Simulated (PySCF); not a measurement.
# Solver options tried on LiZn

Do solver options change the result for LiZn, or only the number of cycles?

The runs use PySCF 2.14.0; each script names its method and basis.

9 further runs of the same task are left out: 9 that didn't finish.

### Step 1. The system as given

LiZn: 2 atoms, charge 0, spin multiplicity 2.

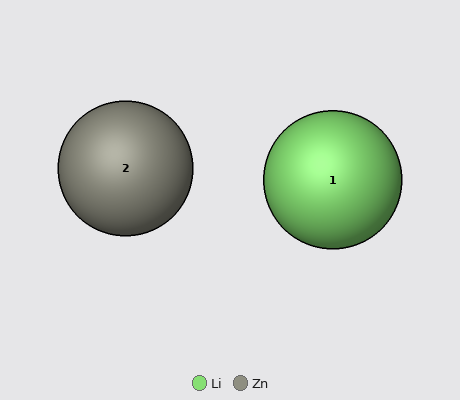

The starting geometry (lithium green, zinc grey); atoms are numbered from 1 in the order of the file.

### Step 2. The run that the others are compared with

input.py

```python
from pyscf import gto, scf

mol = gto.M(
    atom='Li 0 0 0; Zn 0 0 2.228',
    basis='sto-3g',
    charge=0,
    spin=1,
    symmetry=True,
    verbose=4,
)
mf = scf.UHF(mol)
mf.kernel()
mf.dip_moment()
print('orbital energies (hartree):', [e[max(0, n-3):n+3].round(4) for e, n in zip(mf.mo_energy, mol.nelec)])
```

Command:

```console
$ OMP_NUM_THREADS=1 python input.py
```

The log of this run is left out.

In short: E(SCF) = -1764.363814 Eh, ⟨S²⟩ = 0.801, μ = 0.42 D.

The bond length is a typed value, not an optimised one.

### Step 3. Point-group symmetry off

Run 1 changes point-group symmetry: on → off.

input.py, as its differences from that of step 2:

```diff
@@ -7,3 +7,2 @@
     spin=1,
-    symmetry=True,
     verbose=4,
```

Command:

```console
$ OMP_NUM_THREADS=1 python input.py
```

What it wrote, shortened:

```text
PySCF version 2.14.0

[INPUT] verbose = 4
[INPUT] num. atoms = 2
[INPUT] num. electrons = 33
[INPUT] charge = 0
[INPUT] spin (= nelec alpha-beta = 2S) = 1
[INPUT] symmetry False subgroup None
[INPUT] Mole.unit = angstrom
[INPUT] Symbol           X                Y                Z      unit          X                Y                Z       unit  Magmom
[INPUT]  1 Li     0.000000000000   0.000000000000   0.000000000000 AA    0.000000000000   0.000000000000   0.000000000000 Bohr   0.0
[INPUT]  2 Zn     0.000000000000   0.000000000000   2.228000000000 AA    0.000000000000   0.000000000000   4.210309805531 Bohr   0.0

nuclear repulsion = 21.3760991843806
number of shells = 11
number of NR pGTOs = 69
number of NR cGTOs = 23
basis = sto-3g
ecp = {}

******** <class 'pyscf.scf.uhf.UHF'> ********
method = UHF
initial guess = minao
damping factor = 0
level_shift factor = 0
DIIS = <class 'pyscf.scf.diis.CDIIS'>
diis_start_cycle = 1
diis_space = 8
diis_damp = 0
SCF conv_tol = 1e-09
SCF conv_tol_grad = None
SCF max_cycles = 50
direct_scf = True
direct_scf_tol = 1e-13
number electrons alpha = 17  beta = 16
Set gradient conv threshold to 3.16228e-05
init E= -1762.44016438665
[... the frontier-level lines of each cycle are left out ...]

cycle= 1 E= -1763.87997723977  delta_E= -1.44  |g|= 0.397  |ddm|= 1.31

cycle= 2 E= -1732.30313896173  delta_E= 31.6  |g|= 3.62  |ddm|= 5.11
cycle= 3 E= -1764.2307975687  delta_E= -31.9  |g|= 0.214  |ddm|= 4.86
cycle= 4 E= -1764.29773101831  delta_E= -0.0669  |g|= 0.217  |ddm|= 0.417
cycle= 5 E= -1764.31005223727  delta_E= -0.0123  |g|= 0.218  |ddm|= 0.0742
cycle= 6 E= -1764.33412335913  delta_E= -0.0241  |g|= 0.231  |ddm|= 0.256
cycle= 7 E= -1764.37050376787  delta_E= -0.0364  |g|= 0.186  |ddm|= 0.339
cycle= 8 E= -1764.30867939265  delta_E= 0.0618  |g|= 0.547  |ddm|= 0.989
cycle= 9 E= -1764.24508246458  delta_E= 0.0636  |g|= 0.636  |ddm|= 0.378
cycle= 10 E= -1764.41447486582  delta_E= -0.169  |g|= 0.315  |ddm|= 0.612
[... 17 lines of further cycles left out ...]
cycle= 28 E= -1764.49612710609  delta_E= -2.19e-07  |g|= 5.84e-05  |ddm|= 0.00354
cycle= 29 E= -1764.49612711334  delta_E= -7.25e-09  |g|= 4e-05  |ddm|= 0.000294
cycle= 30 E= -1764.49612711835  delta_E= -5.01e-09  |g|= 4.04e-05  |ddm|= 9.45e-05
cycle= 31 E= -1764.49612710709  delta_E= 1.13e-08  |g|= 3.92e-05  |ddm|= 0.000216
cycle= 32 E= -1764.49612708811  delta_E= 1.9e-08  |g|= 3.71e-05  |ddm|= 0.000402
cycle= 33 E= -1764.49612706316  delta_E= 2.5e-08  |g|= 3.51e-05  |ddm|= 0.000637
cycle= 34 E= -1764.496127063  delta_E= 1.59e-10  |g|= 3.47e-05  |ddm|= 4.75e-06
cycle= 35 E= -1764.49612703041  delta_E= 3.26e-08  |g|= 1.85e-05  |ddm|= 0.00114
cycle= 36 E= -1764.4961270204  delta_E= 1e-08  |g|= 9.59e-06  |ddm|= 0.000835
cycle= 37 E= -1764.49612701981  delta_E= 5.9e-10  |g|= 5.55e-06  |ddm|= 0.000301
Extra cycle  E= -1764.49612701997  delta_E= -1.61e-10  |g|= 6.03e-06  |ddm|= 2.63e-05
converged SCF energy = -1764.49612701997  <S^2> = 1.8483621  2S+1 = 2.8971448
Dipole moment(X, Y, Z, Debye): -0.00000, -0.00000, -1.49349
orbital energies (hartree): [array([-0.2203, -0.2203, -0.1669,  0.1086,  0.1697,  0.1697]), array([-0.6137, -0.3511, -0.1866,  0.1204,  0.1423,  0.1423])]
```

Wall time 0.78 s (1 thread of Arm Neoverse V1, shared host).

This run: E(SCF) = -1764.496127 Eh (-3.6004 eV from the base), ⟨S²⟩ = 1.848, μ = 1.49 D (reversed against the base).

⟨S²⟩ = 1.85 against 0.75 for a pure state: the determinant is spin-contaminated.

### Step 4. Damping 0.95

Run 2 changes damping: none → 0.95.

input.py, as its differences from that of step 2:

```diff
@@ -11,2 +11,4 @@
 mf = scf.UHF(mol)
+mf.damp = 0.95
+mf.diis_start_cycle = 8
 mf.kernel()
```

Command:

```console
$ OMP_NUM_THREADS=1 python input.py
```

What it wrote:

```text
[lines on the frontier levels of each cycle are left out]
PySCF version 2.14.0

[INPUT] verbose = 4
[INPUT] num. atoms = 2
[INPUT] num. electrons = 33
[INPUT] charge = 0
[INPUT] spin (= nelec alpha-beta = 2S) = 1
[INPUT] symmetry True subgroup None
[INPUT] Mole.unit = angstrom
[INPUT] Symbol           X                Y                Z      unit          X                Y                Z       unit  Magmom
[INPUT]  1 Li     0.000000000000   0.000000000000   0.000000000000 AA    0.000000000000   0.000000000000   0.000000000000 Bohr   0.0
[INPUT]  2 Zn     0.000000000000   0.000000000000   2.228000000000 AA    0.000000000000   0.000000000000   4.210309805531 Bohr   0.0

nuclear repulsion = 21.3760991843806
point group symmetry = Coov
symmetry origin: [0.         0.         3.82755437]
symmetry axis x: [1. 0. 0.]
symmetry axis y: [0. 1. 0.]
symmetry axis z: [0. 0. 1.]
num. orbitals of irrep A1 = 11
num. orbitals of irrep E1x = 5
num. orbitals of irrep E1y = 5
num. orbitals of irrep E2x = 1
num. orbitals of irrep E2y = 1
number of shells = 11
number of NR pGTOs = 69
number of NR cGTOs = 23
basis = sto-3g
ecp = {}

******** <class 'pyscf.scf.uhf_symm.SymAdaptedUHF'> ********
method = SymAdaptedUHF
initial guess = minao
damping factor = 0.95
level_shift factor = 0
DIIS = <class 'pyscf.scf.diis.CDIIS'>
diis_start_cycle = 8
diis_space = 8
diis_damp = 0
SCF conv_tol = 1e-09
SCF conv_tol_grad = None
SCF max_cycles = 50
direct_scf = True
direct_scf_tol = 1e-13
number electrons alpha = 17  beta = 16
Freeze 0 electrons in irreps []
    33 free electrons in irreps A1 E1x E1y E2x E2y
Set gradient conv threshold to 3.16228e-05
init E= -1762.44016438665

cycle= 1 E= -1763.87997723977  delta_E= -1.44  |g|= 0.397  |ddm|= 1.31
cycle= 2 E= -1763.90706131046  delta_E= -0.0271  |g|= 0.391  |ddm|= 0.0895
cycle= 3 E= -1763.9389540935  delta_E= -0.0319  |g|= 0.386  |ddm|= 0.0991
cycle= 4 E= -1763.97795289764  delta_E= -0.039  |g|= 0.381  |ddm|= 0.115
cycle= 5 E= -1764.02647786353  delta_E= -0.0485  |g|= 0.372  |ddm|= 0.137
cycle= 6 E= -1764.08543803474  delta_E= -0.059  |g|= 0.353  |ddm|= 0.165
cycle= 7 E= -1764.15088000199  delta_E= -0.0654  |g|= 0.317  |ddm|= 0.189

cycle= 8 E= -1753.63529045716  delta_E= 10.5  |g|= 4.64  |ddm|= 3.14

cycle= 9 E= -1763.09951550119  delta_E= -9.46  |g|= 0.912  |ddm|= 4.05

cycle= 10 E= -1748.17765379894  delta_E= 14.9  |g|= 2.96  |ddm|= 4.32
[... 18 lines of further cycles left out ...]
cycle= 29 E= -1764.36381402789  delta_E= -3.5e-07  |g|= 0.000269  |ddm|= 0.00373
cycle= 30 E= -1764.36381405932  delta_E= -3.14e-08  |g|= 0.000279  |ddm|= 0.000249
cycle= 31 E= -1764.36381400845  delta_E= 5.09e-08  |g|= 0.000218  |ddm|= 0.000571
cycle= 32 E= -1764.36381398413  delta_E= 2.43e-08  |g|= 0.0002  |ddm|= 0.000396
cycle= 33 E= -1764.3638139161  delta_E= 6.8e-08  |g|= 0.000123  |ddm|= 0.000811
cycle= 34 E= -1764.3638138953  delta_E= 2.08e-08  |g|= 3.34e-05  |ddm|= 0.000674
cycle= 35 E= -1764.36381389836  delta_E= -3.06e-09  |g|= 2.06e-05  |ddm|= 0.000177
cycle= 36 E= -1764.36381390232  delta_E= -3.96e-09  |g|= 1.06e-05  |ddm|= 0.000257
cycle= 37 E= -1764.36381390418  delta_E= -1.86e-09  |g|= 3.04e-06  |ddm|= 0.000306
cycle= 38 E= -1764.3638139042  delta_E= -2.46e-11  |g|= 6.88e-07  |ddm|= 2.79e-05
Extra cycle  E= -1764.36381390421  delta_E= -3.18e-12  |g|= 6.04e-07  |ddm|= 2.23e-06
converged SCF energy = -1764.36381390421  <S^2> = 0.80073057  2S+1 = 2.050103
Dipole moment(X, Y, Z, Debye):  0.00000,  0.00000,  0.42485
orbital energies (hartree): [array([-0.2092, -0.2092, -0.149 ,  0.1262,  0.156 ,  0.156 ]), array([-0.235 , -0.2004, -0.2004,  0.1262,  0.1819,  0.1819])]
```

It took 0.9 s on 1 thread of Arm Neoverse V1, shared host.

Result: E(SCF) = -1764.363814 Eh (no change), 38 cycles, ⟨S²⟩ = 0.801, μ = 0.42 D.

The script also starts DIIS later, which adds to the count of cycles.

### Step 5. Smearing width 0.2 hartree

Run 3 changes smearing width: none → 0.2 hartree.

input.py, as its differences from that of step 2:

```diff
@@ -11,2 +11,3 @@
 mf = scf.UHF(mol)
+mf = scf.addons.smearing_(mf, sigma=0.2, method='fermi')
 mf.kernel()
```

Command:

```console
$ OMP_NUM_THREADS=1 python input.py
```

What it wrote:

```text
PySCF version 2.14.0

[INPUT] verbose = 4
[INPUT] num. atoms = 2
[INPUT] num. electrons = 33
[INPUT] charge = 0
[INPUT] spin (= nelec alpha-beta = 2S) = 1
[INPUT] symmetry True subgroup None
[INPUT] Mole.unit = angstrom
[INPUT] Symbol           X                Y                Z      unit          X                Y                Z       unit  Magmom
[INPUT]  1 Li     0.000000000000   0.000000000000   0.000000000000 AA    0.000000000000   0.000000000000   0.000000000000 Bohr   0.0
[INPUT]  2 Zn     0.000000000000   0.000000000000   2.228000000000 AA    0.000000000000   0.000000000000   4.210309805531 Bohr   0.0

nuclear repulsion = 21.3760991843806
point group symmetry = Coov
symmetry origin: [0.         0.         3.82755437]
symmetry axis x: [1. 0. 0.]
symmetry axis y: [0. 1. 0.]
symmetry axis z: [0. 0. 1.]
num. orbitals of irrep A1 = 11
num. orbitals of irrep E1x = 5
num. orbitals of irrep E1y = 5
num. orbitals of irrep E2x = 1
num. orbitals of irrep E2y = 1
number of shells = 11
number of NR pGTOs = 69
number of NR cGTOs = 23
basis = sto-3g
ecp = {}

******** <class 'pyscf.scf.smearing.SmearingSymAdaptedUHF'> ********
method = SmearingSymAdaptedUHF
initial guess = minao
damping factor = 0
level_shift factor = 0
DIIS = <class 'pyscf.scf.diis.CDIIS'>
diis_start_cycle = 1
diis_space = 8
diis_damp = 0
SCF conv_tol = 1e-09
SCF conv_tol_grad = None
SCF max_cycles = 50
direct_scf = True
direct_scf_tol = 1e-13
number electrons alpha = 17  beta = 16
Freeze 0 electrons in irreps []
    33 free electrons in irreps A1 E1x E1y E2x E2y
Set gradient conv threshold to 3.16228e-05
init E= -1762.44016438665
    sigma = 0.2  Optimized mu = -0.231972593543  entropy = 14.335028508
    Total E(T) = -1762.11131378334  Free energy = -1764.97831948493  E0 = -1763.54481663414
cycle= 1 E= -1762.11131378334  delta_E= 0.329  |g|= 0.91  |ddm|= 1.42
    sigma = 0.2  Optimized mu = -0.486933787061  entropy = 5.80372834669
    Total E(T) = -1763.11100370168  Free energy = -1764.27174937101  E0 = -1763.69137653634
cycle= 2 E= -1763.11100370168  delta_E=   -1  |g|= 0.935  |ddm|= 1.36
    sigma = 0.2  Optimized mu = -0.113726666002  entropy = 12.8168279752
    Total E(T) = -1763.13235784932  Free energy = -1765.69572344436  E0 = -1764.41404064684
cycle= 3 E= -1763.13235784932  delta_E= -0.0214  |g|= 0.164  |ddm|= 0.867
    sigma = 0.2  Optimized mu = -0.163536106328  entropy = 11.7010417935
    Total E(T) = -1763.37256189708  Free energy = -1765.71277025578  E0 = -1764.54266607643
cycle= 4 E= -1763.37256189708  delta_E= -0.24  |g|= 0.112  |ddm|= 0.213
    sigma = 0.2  Optimized mu = -0.144921918082  entropy = 12.1157340804
    Total E(T) = -1763.30572712847  Free energy = -1765.72887394455  E0 = -1764.51730053651
cycle= 5 E= -1763.30572712847  delta_E= 0.0668  |g|= 0.0177  |ddm|= 0.0715
    sigma = 0.2  Optimized mu = -0.141294811753  entropy = 12.1983479474
    Total E(T) = -1763.28959516586  Free energy = -1765.72926475535  E0 = -1764.50942996061
cycle= 6 E= -1763.28959516586  delta_E= 0.0161  |g|= 0.00177  |ddm|= 0.0144
    sigma = 0.2  Optimized mu = -0.141578042727  entropy = 12.1921158313
    Total E(T) = -1763.29084576559  Free energy = -1765.72926893184  E0 = -1764.51005734872
cycle= 7 E= -1763.29084576559  delta_E= -0.00125  |g|= 0.000204  |ddm|= 0.00129
    sigma = 0.2  Optimized mu = -0.141629257437  entropy = 12.1909582656
    Total E(T) = -1763.29107751236  Free energy = -1765.72926916549  E0 = -1764.51017333893
cycle= 8 E= -1763.29107751236  delta_E= -0.000232  |g|= 7.81e-05  |ddm|= 0.000677
    sigma = 0.2  Optimized mu = -0.141624148207  entropy = 12.1910569517
    Total E(T) = -1763.29105782183  Free energy = -1765.72926921218  E0 = -1764.510163517
cycle= 9 E= -1763.29105782183  delta_E= 1.97e-05  |g|= 4.31e-05  |ddm|= 0.000317
    sigma = 0.2  Optimized mu = -0.141616083029  entropy = 12.1912176543
    Total E(T) = -1763.29102569289  Free energy = -1765.72926922374  E0 = -1764.51014745831
cycle= 10 E= -1763.29102569289  delta_E= 3.21e-05  |g|= 6.29e-06  |ddm|= 0.000148
    sigma = 0.2  Optimized mu = -0.141616867664  entropy = 12.1912054573
    Total E(T) = -1763.29102813495  Free energy = -1765.72926922642  E0 = -1764.51014868068
[... 63 lines of further cycles left out ...]
cycle= 32 E= -1763.29102412202  delta_E= 7.33e-09  |g|= 1.28e-08  |ddm|= 1.07e-08
    sigma = 0.2  Optimized mu = -0.141615971269  entropy = 12.1912255717
    Total E(T) = -1763.29102411219  Free energy = -1765.72926922652  E0 = -1764.51014666935
cycle= 33 E= -1763.29102411219  delta_E= 9.83e-09  |g|= 4.86e-09  |ddm|= 1.18e-08
    sigma = 0.2  Optimized mu = -0.141615969488  entropy = 12.191225612
    Total E(T) = -1763.29102410412  Free energy = -1765.72926922652  E0 = -1764.51014666532
cycle= 34 E= -1763.29102410412  delta_E= 8.07e-09  |g|= 1.03e-08  |ddm|= 1.05e-08
    sigma = 0.2  Optimized mu = -0.141615968005  entropy = 12.1912256456
    Total E(T) = -1763.29102409739  Free energy = -1765.72926922652  E0 = -1764.51014666196
cycle= 35 E= -1763.29102409739  delta_E= 6.72e-09  |g|= 1.76e-08  |ddm|= 1e-08
    sigma = 0.2  Optimized mu = -0.141615968636  entropy = 12.1912256313
    Total E(T) = -1763.29102410025  Free energy = -1765.72926922652  E0 = -1764.51014666339
cycle= 36 E= -1763.29102410025  delta_E= -2.86e-09  |g|= 1.43e-08  |ddm|= 8.5e-09
    sigma = 0.2  Optimized mu = -0.141615969632  entropy = 12.1912256088
    Total E(T) = -1763.29102410476  Free energy = -1765.72926922652  E0 = -1764.51014666564
cycle= 37 E= -1763.29102410476  delta_E= -4.51e-09  |g|= 9.17e-09  |ddm|= 7.64e-09
    sigma = 0.2  Optimized mu = -0.141615970837  entropy = 12.1912255815
    Total E(T) = -1763.29102411022  Free energy = -1765.72926922652  E0 = -1764.51014666837
cycle= 38 E= -1763.29102411022  delta_E= -5.46e-09  |g|= 3.91e-09  |ddm|= 7.95e-09
    sigma = 0.2  Optimized mu = -0.141615972619  entropy = 12.191225541
    Total E(T) = -1763.29102411831  Free energy = -1765.72926922652  E0 = -1764.51014667241
cycle= 39 E= -1763.29102411831  delta_E= -8.08e-09  |g|= 8.1e-09  |ddm|= 9.18e-09
    sigma = 0.2  Optimized mu = -0.141615973564  entropy = 12.1912255196
    Total E(T) = -1763.29102412259  Free energy = -1765.72926922652  E0 = -1764.51014667456
cycle= 40 E= -1763.29102412259  delta_E= -4.29e-09  |g|= 1.28e-08  |ddm|= 6.71e-09
    sigma = 0.2  Optimized mu = -0.141615973515  entropy = 12.1912255207
    Total E(T) = -1763.29102412238  Free energy = -1765.72926922652  E0 = -1764.51014667445
cycle= 41 E= -1763.29102412238  delta_E= 2.16e-10  |g|= 1.25e-08  |ddm|= 5.38e-09
    sigma = 0.2  Optimized mu = -0.141615964173  entropy = 12.1912257323
    Total E(T) = -1763.29102408006  Free energy = -1765.72926922652  E0 = -1764.51014665329
Extra cycle  E= -1763.29102408006  delta_E= 4.23e-08  |g|= 3.75e-08  |ddm|= 4.34e-08
converged SCF energy = -1763.29102408006  <S^2> = 0  2S+1 = 1
Dipole moment(X, Y, Z, Debye):  0.00000,  0.00000,  5.93549
orbital energies (hartree): [array([-0.4789, -0.3804, -0.02  ,  0.0143,  0.0143,  0.1249]), array([-0.4789, -0.4789, -0.3804, -0.02  ,  0.0143,  0.0143])]
```

It took 0.98 s on 1 thread of Arm Neoverse V1, shared host.

The smearing width (0.2 hartree) was meant as a poor choice, so the numbers below may not describe LiZn as the base run means it. This run: E(SCF) = -1763.291024 Eh, μ = 5.94 D.

Smearing with one chemical potential does not keep the typed spin. The energy is that at the smeared occupations, without the entropy term. Smearing with one chemical potential need not keep the typed spin, and ⟨S²⟩ has no meaning at fractional occupations.

### Step 6. All runs together

```
                                     run  E(SCF) (hartree)  from base (eV)  cycles  gap, α spin (eV)  SCF dipole (D)
                                    base      -1764.363814               0      25              7.49            0.42
                point-group symmetry off      -1764.496127         -3.6004      37              7.50            1.49
                            damping 0.95      -1764.363814          0.0000      38              7.49            0.42
smearing width 0.2 hartree (poor choice)      -1763.291024  not comparable      41               n/a            5.94
```

Wall time on 1 thread of Arm Neoverse V1, shared host, start-up included: base 0.8 s; point-group symmetry off 0.78 s; damping 0.95 0.9 s; smearing width 0.2 hartree (poor choice) 0.98 s.

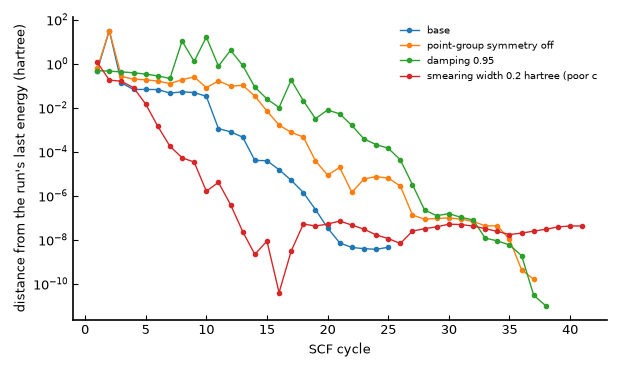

Convergence of the SCF energy, run by run.

In words: No change of the SCF energy comes from damping 0.95. With point-group symmetry off the SCF ends in another solution, 3.60 eV lower: the path to self-consistency decides the state here. The base needs 25 cycles and the run with damping 0.95 needs 38. Rows marked «poor choice» come from settings spoiled on purpose.
